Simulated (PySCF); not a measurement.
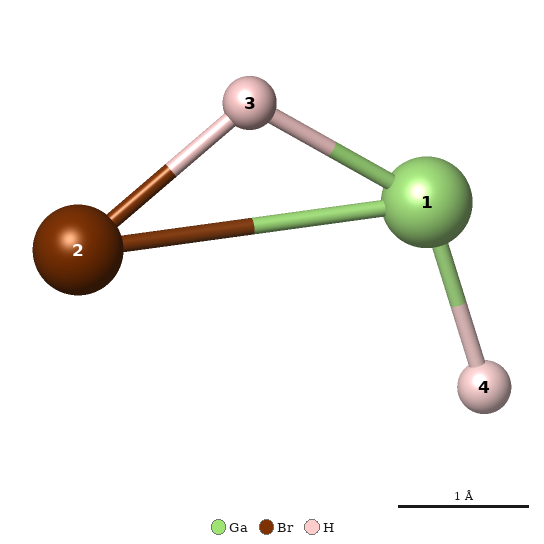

Orthographic view with a scale bar. Computed geometry: PBE0-D4/def2-TZVP saddle-point search.

Reconstruct the coordinates (Å) as seen: x to the right, y up, z towards the viewer, origin at the mean of the atomic positions.

```xyz
4
BrGaH2
Ga   0.91   0.26  -0.19
Br  -1.79  -0.11   0.49
H   -0.47   1.03   0.43
H    1.35  -1.17  -0.73
```

Timing: the run behind this (4 atoms in its input) took 17 s of wall time on 4 threads of Arm Neoverse V1. The host was shared, so the time is rough.
